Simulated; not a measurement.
**CH5BO2SSi: molecular dynamics**

Purpose: to follow the molecule's vibrations and see whether its bonds hold. The start is relaxed first. Runs: 40 steps of 2.5 fs under a Langevin thermostat at 700 K; 250 steps of 0.5 fs at constant energy, with velocities drawn for 1000 K. SMILES of the start: SB1OC[SiH2]O1.

Method: RKS PBE0-D4/STO-3G.

### Step 1. Starting point

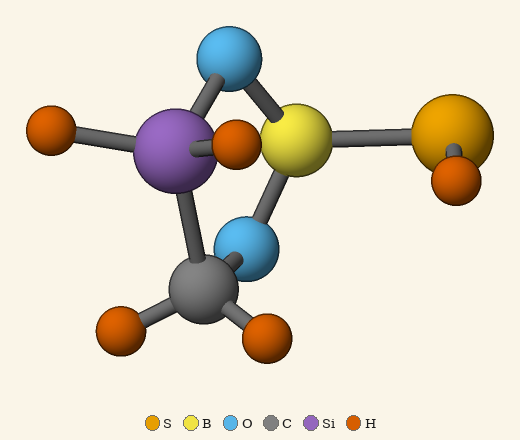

The starting structure, seen from a chosen angle (sulfur amber, boron yellow, oxygen blue, carbon grey, silicon purple, hydrogen orange).

Structure file:

```xyz
11

S    -1.1147    0.3210   -2.4671
B    -1.0892   -0.4867   -0.7987
O    -0.0415   -1.4561   -0.5670
C     0.9629   -0.7486    0.2652
Si   -0.1346    0.4970    1.1473
O    -1.6160    0.2371    0.3664
H    -0.0606    1.2179   -2.1567
H     1.7150   -0.2512   -0.3507
H     1.3581   -1.4398    1.0378
H     0.3486    1.8701    0.9283
H    -0.2627    0.1824    2.6158
```

### Step 2. Relaxing the start

Input file input.yaml:

```yaml
crystal:
  periodic: [false, false, false]
  atoms:
    - { symbol: S, position_ang: [-1.1147, 0.321, -2.4671] }
    - { symbol: B, position_ang: [-1.0892, -0.4867, -0.7987] }
    - { symbol: O, position_ang: [-0.0415, -1.4561, -0.567] }
    - { symbol: C, position_ang: [0.9629, -0.7486, 0.2652] }
    - { symbol: Si, position_ang: [-0.1346, 0.497, 1.1473] }
    - { symbol: O, position_ang: [-1.616, 0.2371, 0.3664] }
    - { symbol: H, position_ang: [-0.0606, 1.2179, -2.1567] }
    - { symbol: H, position_ang: [1.715, -0.2512, -0.3507] }
    - { symbol: H, position_ang: [1.3581, -1.4398, 1.0378] }
    - { symbol: H, position_ang: [0.3486, 1.8701, 0.9283] }
    - { symbol: H, position_ang: [-0.2627, 0.1824, 2.6158] }
basis:
  gaussian: { orbitals: STO-3G }
hamiltonian:
  xc: pbe0
  dispersion: d4
relax:
  f_tol: 0.02
  max_steps: 40
scf:
  lower_state_search: "off"
```

On the command line:

```console
$ dft run input.yaml --threads 1 --pin off --max-ram 2048MiB --backend cpu --events-out ev --progress --plain --runs-dir out
```

The program printed, shortened:

```text
Warning: RAYON_NUM_THREADS=1 ignored (pool sized by the plan → 1); use --threads N
[...]
Functional definition: PBE0
[...]
609 factors; integrals over basis functions are off by at most 1.8e-5 eV
[...]
mean field -24302.39137753 eV, -893.0964103715 hartree, gradient 2.7e-6 eV, S^2 0.000000; 0 other end points of the search recorded, 0 dependent functions left out
[...]
reference -24302.39139355 eV, -893.0964109606 hartree; 31, 31 occupied and 12, 12 virtual orbitals, 609 factors
relax step   1: F+E_penalty+E_count = -24302.65521994 eV  Δ(F+E_penalty+E_count) = +0.000e0 eV  max|allowed force component| = 2.973e0 eV/Å  Δτ_max = 0.0000 Å  (15 SCF iters, accepted)
[...]
relax step   4: F+E_penalty+E_count = -24304.12299212 eV  Δ(F+E_penalty+E_count) = -3.000e-1 eV  max|allowed force component| = 6.104e-1 eV/Å  Δτ_max = 0.1952 Å  (18 SCF iters, accepted)
[...]
relax step   7: F+E_penalty+E_count = -24304.61020942 eV  Δ(F+E_penalty+E_count) = -1.097e-1 eV  max|allowed force component| = 2.550e-1 eV/Å  Δτ_max = 0.2000 Å  (18 SCF iters, accepted)
[...]
relax step  10: F+E_penalty+E_count = -24304.84731293 eV  Δ(F+E_penalty+E_count) = -1.016e-1 eV  max|allowed force component| = 5.478e-1 eV/Å  Δτ_max = 0.2000 Å  (18 SCF iters, accepted)
[...]
relax step  13: F+E_penalty+E_count = -24305.05550808 eV  Δ(F+E_penalty+E_count) = -4.241e-2 eV  max|allowed force component| = 2.292e-1 eV/Å  Δτ_max = 0.2000 Å  (17 SCF iters, accepted)
[...]
relax step  14: F+E_penalty+E_count = -24305.06967689 eV  Δ(F+E_penalty+E_count) = -1.417e-2 eV  max|allowed force component| = 9.514e-2 eV/Å  Δτ_max = 0.1207 Å  (17 SCF iters, accepted)
[...]
relax step  15: F+E_penalty+E_count = -24305.07029218 eV  Δ(F+E_penalty+E_count) = -6.153e-4 eV  max|allowed force component| = 1.819e-2 eV/Å  Δτ_max = 0.0240 Å  (18 SCF iters, accepted)
Total energy: -24305.07030927 eV, -893.1948592972 hartree
Atom 0 at    -1.685055     0.411071    -2.444341 Å, force    -0.002938     0.003419     0.002742 eV/Å
Atom 1 at    -0.750197     0.226274    -0.931748 Å, force    -0.006561     0.004963    -0.001153 eV/Å
Atom 2 at     0.404408    -0.562777    -0.957758 Å, force     0.003222    -0.003369    -0.003978 eV/Å
Atom 3 at     1.051861    -0.608796     0.363872 Å, force     0.004007    -0.004405    -0.004656 eV/Å
Atom 4 at    -0.041789     0.465660     1.466529 Å, force     0.010486    -0.001519     0.017704 eV/Å
Atom 5 at    -1.161399     0.846994     0.222609 Å, force    -0.005006    -0.000197    -0.018190 eV/Å
Atom 6 at    -0.846843    -0.366242    -3.170255 Å, force     0.000562    -0.001679     0.005549 eV/Å
Atom 7 at     2.087301    -0.235238     0.263882 Å, force    -0.001194     0.002602     0.003400 eV/Å
Atom 8 at     1.114289    -1.662816     0.690909 Å, force    -0.000525     0.002558     0.003584 eV/Å
Atom 9 at     0.590619     1.665986     1.969166 Å, force    -0.001428    -0.002903    -0.000745 eV/Å
Atom 10 at    -0.697896    -0.237015     2.547737 Å, force    -0.000625     0.000530    -0.004256 eV/Å
Dipole moment:     0.365615    -0.112758     0.449319 e Å
Checks for a lower state left out: stability, starts, cluster_reference, orbital_swaps, neighbouring_geometries, increment
```

Wall time 2 min (1 thread of AMD EPYC (Zen 3), shared host); peak memory 0.17 GiB.

The steps of the relaxation:

```tsv
step	energy from step 1 (eV)	largest force component (eV/Å)
1	0.0000	2.9725
2	-0.7919	1.6126
3	-1.1678	1.1905
4	-1.4678	0.6104
5	-1.6890	0.5653
6	-1.8453	0.3665
7	-1.9550	0.2550
8	-2.0287	0.4160
9	-2.0905	1.0090
10	-2.1921	0.5478
11	-2.2782	0.7469
12	-2.3579	0.4063
13	-2.4003	0.2292
14	-2.4145	0.0951
15	-2.4151	0.0182
```

Step 1 is the start.

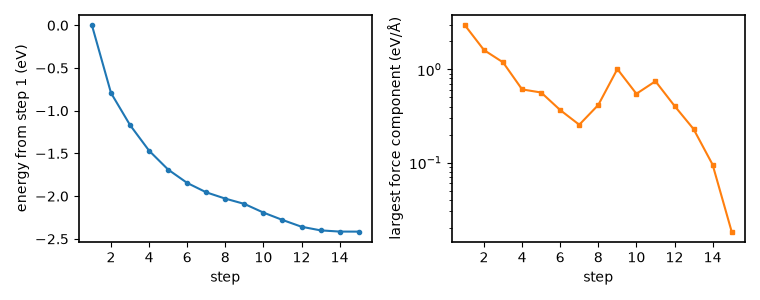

Energy and largest force along the relaxation.

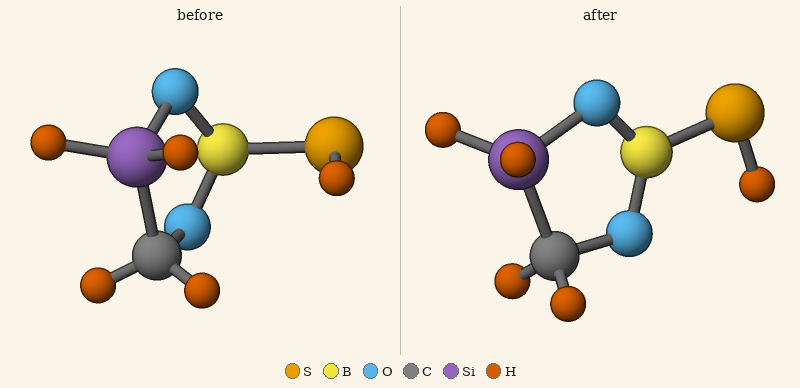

Before and after, at one scale.

After: Bond lengths: S1–B2 1.788 Å, B2–O3 1.399 Å, O3–C4 1.472 Å, C4–Si5 1.888 Å, B2–O6 1.374 Å, Si5–O6 1.716 Å, S1–H7 1.354 Å, C4–H8 1.105 Å, C4–H9 1.105 Å, Si5–H10 1.447 Å, Si5–H11 1.447 Å. Angles (14 of 18 angles, heavy atoms first): S1–B2–O3 118.3°, S1–B2–O6 120.5°, O3–B2–O6 121.2°, B2–O3–C4 111.3°, O3–C4–Si5 104.6°, C4–Si5–O6 94.6°, B2–O6–Si5 108.3°, B2–S1–H7 94.0°, O3–C4–H8 108.7°, O3–C4–H9 108.7°, Si5–C4–H8 113.8°, Si5–C4–H9 113.7°, C4–Si5–H10 114.9°, C4–Si5–H11 115.0°.

### Step 3. Run 1

40 steps of 2.5 fs under a Langevin thermostat at 700 K, from the relaxed start.

Input file input.yaml:

```yaml
crystal:
  periodic: [false, false, false]
  atoms:
    - { symbol: S, position_ang: [-1.685055, 0.411071, -2.444341] }
    - { symbol: B, position_ang: [-0.750197, 0.226274, -0.931748] }
    - { symbol: O, position_ang: [0.404408, -0.562777, -0.957758] }
    - { symbol: C, position_ang: [1.051861, -0.608796, 0.363872] }
    - { symbol: Si, position_ang: [-0.041789, 0.46566, 1.466529] }
    - { symbol: O, position_ang: [-1.161399, 0.846994, 0.222609] }
    - { symbol: H, position_ang: [-0.846843, -0.366242, -3.170255] }
    - { symbol: H, position_ang: [2.087301, -0.235238, 0.263882] }
    - { symbol: H, position_ang: [1.114289, -1.662816, 0.690909] }
    - { symbol: H, position_ang: [0.590619, 1.665986, 1.969166] }
    - { symbol: H, position_ang: [-0.697896, -0.237015, 2.547737] }
basis:
  gaussian: { orbitals: STO-3G }
hamiltonian:
  xc: pbe0
  dispersion: d4
md:
  timestep: 2.5
  n_steps: 40
  ensemble: nvt_langevin
  temperature: 700.0
  initial_velocities: maxwell_boltzmann
  seed: 994235
  friction: 0.02
scf:
  lower_state_search: "off"
```

On the command line:

```console
$ dft run input.yaml --threads 1 --pin off --max-ram 2048MiB --backend cpu --events-out ev --progress --plain --runs-dir out
```

The program printed, shortened:

```text
Warning: RAYON_NUM_THREADS=1 ignored (pool sized by the plan → 1); use --threads N
[...]
[... 1 set-up line as earlier in the session ...]
[...]
611 factors; integrals over basis functions are off by at most 1.3e-5 eV
[...]
mean field -24304.82388801 eV, -893.1858034831 hartree, gradient 4.9e-6 eV, S^2 0.000000; 0 other end points of the search recorded, 0 dependent functions left out
[...]
reference -24304.82390522 eV, -893.1858041155 hartree; 31, 31 occupied and 12, 12 virtual orbitals, 611 factors
md step     0: t =     0.00 fs  T =   636.4 K  F+E_penalty+E_count = -24305.07029115 eV  E_kin = 0.904820 eV  (14 SCF iters)
[...]
md step    10: t =    25.00 fs  T =   539.0 K  F+E_penalty+E_count = -24304.61486690 eV  E_kin = 0.766440 eV  (18 SCF iters, 7 dispersion substeps)
[...]
md step    20: t =    50.00 fs  T =   482.9 K  F+E_penalty+E_count = -24304.53240128 eV  E_kin = 0.686646 eV  (18 SCF iters, 7 dispersion substeps)
[...]
Atom 2 at     0.346147    -0.627657    -0.869081 Å, force     1.145269     0.493318     1.473193 eV/Å
Atom 3 at     0.965715    -0.575072     0.488272 Å, force     1.520880    -3.123351     1.033845 eV/Å
Atom 4 at    -0.170451     0.299347     1.692550 Å, force     0.778591     2.298958    -0.616947 eV/Å
Atom 5 at    -1.251067     0.634083     0.452133 Å, force    -0.965386    -0.118019    -2.819140 eV/Å
Atom 6 at    -0.992888     0.097283    -3.240705 Å, force    -0.109885    -0.122612     0.744820 eV/Å
Atom 7 at     1.894927    -0.031470     0.574426 Å, force     1.017474     0.952015    -1.229180 eV/Å
Atom 8 at     1.355463    -1.627769     0.790074 Å, force    -1.380710     1.445039    -0.598818 eV/Å
Atom 9 at     0.283426     1.663626     2.213253 Å, force    -0.143861    -1.760376    -0.475994 eV/Å
Atom 10 at    -0.785919    -0.404244     2.725386 Å, force    -0.562143    -0.943679     1.155358 eV/Å
Dipole moment:     0.436465    -0.079427     0.401057 e Å
Checks for a lower state left out: stability, starts, cluster_reference, orbital_swaps, neighbouring_geometries, increment
```

It took 4.1 min on 1 thread of AMD EPYC (Zen 3), shared host; peak memory 0.11 GiB.

### Step 4. What the atoms did

The trajectory, every 2 steps (energies from step 0):

```tsv
time (fs)	T (K)	potential energy change (meV/atom)
0.0	636	0.0
5.0	391	26.8
10.0	463	43.2
15.0	366	58.0
20.0	456	42.3
25.0	539	41.4
30.0	285	53.5
35.0	405	49.6
40.0	404	51.7
45.0	340	71.2
50.0	483	48.9
55.0	570	63.4
60.0	612	68.8
65.0	392	105.2
70.0	594	89.2
75.0	687	65.6
80.0	672	54.2
85.0	691	55.2
90.0	736	64.3
95.0	831	88.8
100.0	891	67.5
```

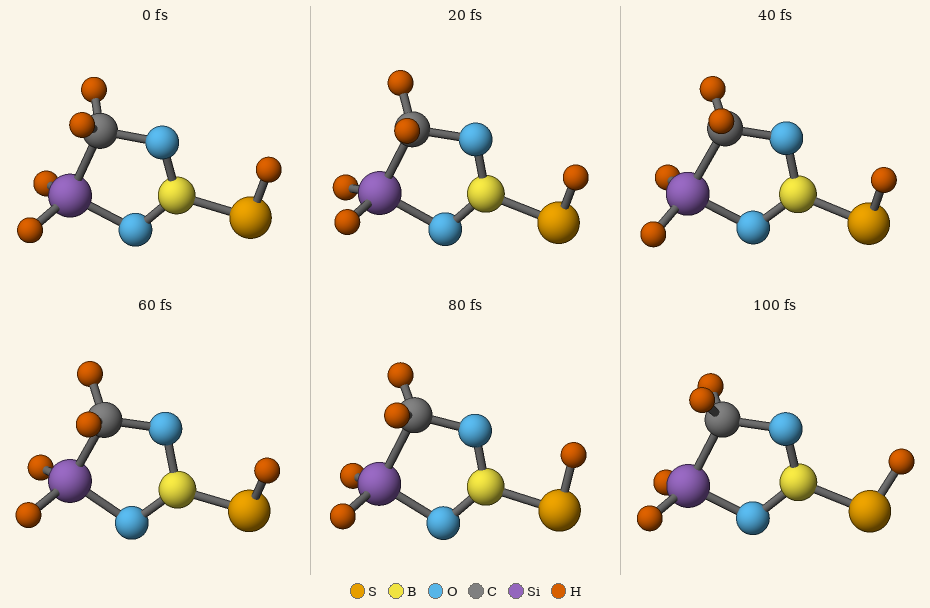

The system at six times, viewed from a chosen angle. Sticks join atoms within a bonding distance in each frame.

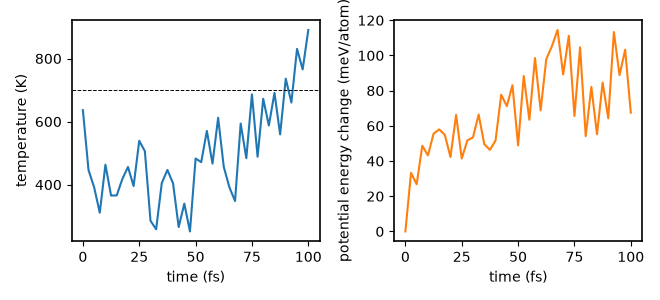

Traces against time; each panel has its own scale. The dashed line is the set temperature.

### Step 5. Positions and forces

Positions (Å) and forces (eV/Å):

```xyz
11
time_fs=12.5 T=365 dE=0.6108
S    -1.770    0.391   -2.381   -2.325    2.210    1.782
B    -0.793    0.192   -0.914    1.237    0.304    0.063
O     0.465   -0.486   -0.989   -1.144    0.009    0.225
C     1.069   -0.667    0.357   -0.478    0.612   -0.590
Si    0.000    0.435    1.465   -1.966   -1.142   -0.028
O    -1.186    0.896    0.206    1.517   -0.950    1.282
H    -1.082   -0.393   -3.087    2.168   -2.398   -2.194
H     2.147   -0.377    0.247   -0.526   -0.780    0.401
H     0.867   -1.730    0.692    0.989    0.834   -0.407
H     0.457    1.598    2.189    0.199    0.022   -0.087
H    -0.639   -0.580    2.371    0.330    1.278   -0.448
11
time_fs=25.0 T=539 dE=0.4554
S    -1.826    0.390   -2.340    1.542   -0.940    0.118
B    -0.704    0.265   -0.898   -2.345    0.671   -1.421
O     0.459   -0.440   -1.051    1.186   -0.398    1.105
C     1.022   -0.667    0.316    1.982   -2.157   -0.662
Si   -0.019    0.366    1.475   -0.833   -2.233    2.366
O    -1.117    0.812    0.287   -0.429    0.577   -0.519
H    -1.049   -0.524   -3.052   -0.761    0.889    0.416
H     2.159   -0.589    0.307   -1.280    0.724   -0.158
H     0.911   -1.782    0.510   -0.335    1.069    0.048
H     0.535    1.434    2.230    0.477    0.735    0.008
H    -0.713   -0.530    2.507    0.798    1.063   -1.302
11
time_fs=37.5 T=447 dE=0.5100
S    -1.846    0.351   -2.324    1.813   -1.970   -1.514
B    -0.737    0.307   -0.920    0.276   -0.597    0.554
O     0.490   -0.384   -1.040   -0.486   -0.124    0.048
C     1.023   -0.746    0.281    0.948    1.710    0.537
Si   -0.039    0.312    1.522   -0.094   -1.393    0.013
O    -1.103    0.789    0.306   -0.932    0.532   -0.878
H    -1.052   -0.661   -3.051   -1.636    2.203    1.378
H     2.116   -0.433    0.319   -1.077   -0.467   -0.046
H     0.973   -1.832    0.394   -0.042   -0.486    0.217
H     0.634    1.497    1.972    0.263    0.113    0.447
H    -0.865   -0.356    2.585    0.968    0.480   -0.754
11
time_fs=50.0 T=483 dE=0.5379
S    -1.823    0.318   -2.336    0.046    0.418    0.878
B    -0.760    0.237   -0.851   -2.020    0.731   -2.145
O     0.454   -0.332   -1.004    1.605   -1.496   -0.239
C     1.029   -0.769    0.268   -1.871   -0.559    1.061
Si   -0.010    0.296    1.561   -0.157    0.551   -1.749
O    -1.190    0.790    0.292    0.863   -0.096    2.874
H    -1.197   -0.706   -2.922    0.372   -0.352   -0.412
H     2.091   -0.520    0.241    0.638   -0.175    0.266
H     0.853   -1.903    0.368    0.601    1.526   -0.025
H     0.776    1.456    2.005   -0.393   -0.406   -0.107
H    -0.745   -0.261    2.696    0.315   -0.142   -0.403
11
time_fs=62.5 T=456 dE=1.0766
S    -1.782    0.293   -2.316   -4.324    4.462    1.885
B    -0.895    0.197   -0.828    3.681   -0.082    1.849
O     0.501   -0.321   -0.949   -2.666    0.066   -0.689
C     0.996   -0.689    0.362    3.262   -2.096   -0.443
Si    0.016    0.294    1.501   -0.589    2.367    2.291
O    -1.253    0.759    0.408    0.549   -0.773   -1.297
H    -1.202   -0.586   -2.942    3.132   -4.052   -2.681
H     2.146   -0.602    0.382   -1.709    0.504   -0.055
H     0.876   -1.791    0.589   -0.339    0.691   -0.497
H     0.722    1.456    2.158   -0.821   -0.964   -0.774
H    -0.584   -0.523    2.511   -0.177   -0.121    0.412
11
time_fs=75.0 T=687 dE=0.7211
S    -1.818    0.268   -2.292    2.066   -1.289   -0.321
B    -0.831    0.186   -0.781   -2.480    1.508   -0.148
O     0.409   -0.329   -0.902    2.588   -1.464   -0.664
C     1.041   -0.667    0.379   -0.788   -2.377    1.204
Si   -0.038    0.325    1.551   -0.099    1.036   -0.108
O    -1.304    0.707    0.407    1.108   -0.082    0.242
H    -0.774   -0.492   -2.891   -1.683    1.063    0.255
H     2.141   -0.442    0.452   -0.821   -0.288   -0.667
H     0.839   -1.839    0.608    0.985    2.965   -0.787
H     0.637    1.470    2.195   -0.557   -0.474   -0.328
H    -0.701   -0.533    2.437   -0.321   -0.599    1.321
11
time_fs=87.5 T=559 dE=0.9308
S    -1.858    0.276   -2.258    2.483   -0.522   -2.514
B    -0.874    0.218   -0.773    2.169   -1.671   -0.816
O     0.398   -0.455   -0.909   -1.111    0.611    0.535
C     1.085   -0.680    0.402   -1.485    3.869   -0.810
Si   -0.144    0.324    1.662    2.474    0.755   -2.517
O    -1.297    0.660    0.425   -0.286    0.285    1.185
H    -0.715   -0.102   -3.191   -2.823    0.828    2.476
H     2.142   -0.342    0.198   -0.754   -0.230    0.968
H     1.044   -1.725    0.562    0.261   -2.130    0.700
H     0.315    1.603    2.245   -0.081   -0.644   -0.416
H    -0.650   -0.441    2.698   -0.846   -1.150    1.208
11
time_fs=100.0 T=891 dE=0.7423
S    -1.878    0.351   -2.222    0.065    0.256   -0.410
B    -0.808    0.139   -0.802   -1.365    0.623    1.743
O     0.346   -0.628   -0.869    1.145    0.493    1.473
C     0.966   -0.575    0.488    1.521   -3.123    1.034
Si   -0.171    0.299    1.693    0.779    2.299   -0.617
O    -1.251    0.634    0.452   -0.965   -0.118   -2.819
H    -0.993    0.097   -3.241   -0.110   -0.123    0.745
H     1.895   -0.032    0.574    1.018    0.952   -1.229
H     1.355   -1.628    0.790   -1.381    1.445   -0.599
H     0.283    1.664    2.213   -0.144   -1.760   -0.476
H    -0.786   -0.404    2.725   -0.562   -0.944    1.155
```

Reading of run 1. Against a set 700 K the second half averages 593 K, going from 483 to 891 K over that half. A step of 2.5 fs is long for atoms as light as 1 u, and this run prints no conserved energy by which to check it. The bonding pattern survives the run.

### Step 6. Run 2

250 steps of 0.5 fs at constant energy, with velocities drawn for 1000 K, from the relaxed start.

Changes to input.yaml since step 3:

```diff
@@ -20,9 +20,8 @@
 md:
-  timestep: 2.5
-  n_steps: 40
-  ensemble: nvt_langevin
-  temperature: 700.0
+  timestep: 0.5
+  n_steps: 250
+  ensemble: nve
+  temperature: 1000.0
   initial_velocities: maxwell_boltzmann
-  seed: 994235
-  friction: 0.02
+  seed: 761342
 scf:
```

On the command line:

```console
$ dft run input.yaml --threads 1 --pin off --max-ram 2048MiB --backend cpu --events-out ev --progress --plain --runs-dir out
```

The program printed, shortened:

```text
Warning: RAYON_NUM_THREADS=1 ignored (pool sized by the plan → 1); use --threads N
[...]
[... 1 set-up line as earlier in the session ...]
[...]
611 factors; integrals over basis functions are off by at most 1.3e-5 eV
[...]
mean field -24304.82388801 eV, -893.1858034831 hartree, gradient 4.9e-6 eV, S^2 0.000000; 0 other end points of the search recorded, 0 dependent functions left out
[...]
reference -24304.82390522 eV, -893.1858041155 hartree; 31, 31 occupied and 12, 12 virtual orbitals, 611 factors
md step     0: t =     0.00 fs  T =  1000.0 K  F+E_penalty+E_count = -24305.07029115 eV  E_kin = 1.163340 eV  conserved = -24303.90695116 eV  (14 SCF iters)
[...]
md step    17: t =     8.50 fs  T =   378.1 K  F+E_penalty+E_count = -24304.34420230 eV  E_kin = 0.439835 eV  conserved = -24303.90436705 eV  (19 SCF iters, 3 dispersion substeps)
[...]
md step    34: t =    17.00 fs  T =   523.0 K  F+E_penalty+E_count = -24304.51380272 eV  E_kin = 0.608403 eV  conserved = -24303.90540017 eV  (19 SCF iters, 3 dispersion substeps)
[...]
md step    51: t =    25.50 fs  T =   476.9 K  F+E_penalty+E_count = -24304.45964790 eV  E_kin = 0.554740 eV  conserved = -24303.90490743 eV  (19 SCF iters, 3 dispersion substeps)
[...]
md step    68: t =    34.00 fs  T =   465.9 K  F+E_penalty+E_count = -24304.44718591 eV  E_kin = 0.541971 eV  conserved = -24303.90521461 eV  (19 SCF iters, 3 dispersion substeps)
md step    69: t =    34.50 fs  T =   454.6 K  F+E_penalty+E_count = -24304.43403964 eV  E_kin = 0.528867 eV  conserved = -24303.90517244 eV  (19 SCF iters, 3 dispersion substeps)
```

### Step 7. More of the same log: dynamics from the start

The log, continued, shortened:

```text
md step    70: t =    35.00 fs  T =   443.3 K  F+E_penalty+E_count = -24304.42079365 eV  E_kin = 0.515726 eV  conserved = -24303.90506803 eV  (19 SCF iters, 3 dispersion substeps)
[...]
md step    93: t =    46.50 fs  T =   305.3 K  F+E_penalty+E_count = -24304.25945262 eV  E_kin = 0.355145 eV  conserved = -24303.90430800 eV  (19 SCF iters, 3 dispersion substeps)
[...]
md step   116: t =    58.00 fs  T =   594.7 K  F+E_penalty+E_count = -24304.59663490 eV  E_kin = 0.691851 eV  conserved = -24303.90478415 eV  (19 SCF iters, 3 dispersion substeps)
[...]
md step   139: t =    69.50 fs  T =   349.4 K  F+E_penalty+E_count = -24304.31146549 eV  E_kin = 0.406495 eV  conserved = -24303.90497052 eV  (19 SCF iters, 3 dispersion substeps)
[...]
md step   160: t =    80.00 fs  T =   628.6 K  F+E_penalty+E_count = -24304.63674246 eV  E_kin = 0.731226 eV  conserved = -24303.90551628 eV  (19 SCF iters, 3 dispersion substeps)
md step   161: t =    80.50 fs  T =   627.6 K  F+E_penalty+E_count = -24304.63551528 eV  E_kin = 0.730101 eV  conserved = -24303.90541403 eV  (19 SCF iters, 3 dispersion substeps)
```

### Step 8. The log goes on: dynamics from the start

Output, continued, shortened:

```text
md step   162: t =    81.00 fs  T =   622.5 K  F+E_penalty+E_count = -24304.62942971 eV  E_kin = 0.724136 eV  conserved = -24303.90529355 eV  (19 SCF iters, 3 dispersion substeps)
[...]
md step   181: t =    90.50 fs  T =   500.2 K  F+E_penalty+E_count = -24304.48719538 eV  E_kin = 0.581858 eV  conserved = -24303.90533714 eV  (19 SCF iters, 3 dispersion substeps)
[...]
md step   200: t =   100.00 fs  T =   511.1 K  F+E_penalty+E_count = -24304.50045045 eV  E_kin = 0.594606 eV  conserved = -24303.90584415 eV  (19 SCF iters, 3 dispersion substeps)
[...]
md step   219: t =   109.50 fs  T =   659.4 K  F+E_penalty+E_count = -24304.67256600 eV  E_kin = 0.767073 eV  conserved = -24303.90549322 eV  (19 SCF iters, 3 dispersion substeps)
[...]
Atom 2 at     0.433676    -0.638261    -0.990181 Å, force    -2.483424     1.293170     1.596584 eV/Å
Atom 3 at     1.042267    -0.586723     0.370913 Å, force    -0.021082    -0.056807    -0.343469 eV/Å
Atom 4 at    -0.075970     0.449687     1.497272 Å, force     0.870891    -0.986939     0.537903 eV/Å
Atom 5 at    -1.060509     0.938188     0.247020 Å, force    -1.606992    -0.914075    -2.282210 eV/Å
Atom 6 at    -1.040180    -0.545231    -3.237840 Å, force    -0.300496     0.771724     0.934041 eV/Å
Atom 7 at     1.901458     0.108966     0.268271 Å, force     0.656426    -1.117231     0.103271 eV/Å
Atom 8 at     1.278770    -1.635583     0.661952 Å, force     0.482513     0.661650     0.068446 eV/Å
Atom 9 at     0.693303     1.610755     1.749347 Å, force     0.333071     0.657611     0.997019 eV/Å
Atom 10 at    -0.763516    -0.147355     2.649642 Å, force     0.213438     0.274542    -0.397222 eV/Å
Dipole moment:     0.248233    -0.175637     0.561224 e Å
Checks for a lower state left out: stability, starts, cluster_reference, orbital_swaps, neighbouring_geometries, increment
```

It took 22 min on 1 thread of AMD EPYC (Zen 3), shared host; peak memory 0.11 GiB.

(Continued in part 2 of 2.)
